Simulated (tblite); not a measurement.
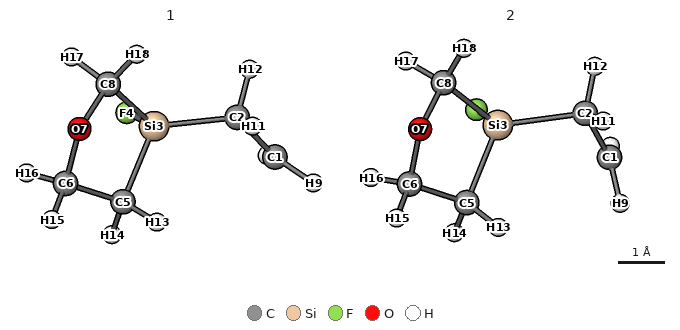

Two geometries of C$_{5}$H$_{10}$FOSi (multiplicity 2), drawn at one scale. One is the start of a relaxation, the other its converged end. A ball-and-stick model, seen at a tilt.

These are results of GFN2-xTB geometry optimisation, gas phase in tblite, not measurements. 

Q: Which geometry has the lower energy?

A: Structure 2 is the relaxed one. An H atom moves most after the best rigid fit: 0.86 Å. By element the largest moves are H 0.86 Å, F 0.23 Å, C 0.20 Å, Si 0.14 Å, O 0.05 Å. Among the contacts that change: C–Si 1.826 → 1.922 Å, C–C 1.502 → 1.460 Å, C–O 1.459 → 1.420 Å, C–O 1.442 → 1.410 Å. Bond angles that change, for instance: C–C–Si 117.0° → 105.2°, C–Si–F 112.9° → 105.6°, C–Si–C 116.3° → 122.6°. Groups turn about C–C by about 35°. The energy falls by 0.354 eV in 81 geometry steps.

Timing: the GFN2-xTB geometry optimisation behind this (18 atoms in its input) took 0.49 s of wall time on one thread of Arm Neoverse V2, with a peak memory of 0.18 GiB. The host was shared, so the time is rough.
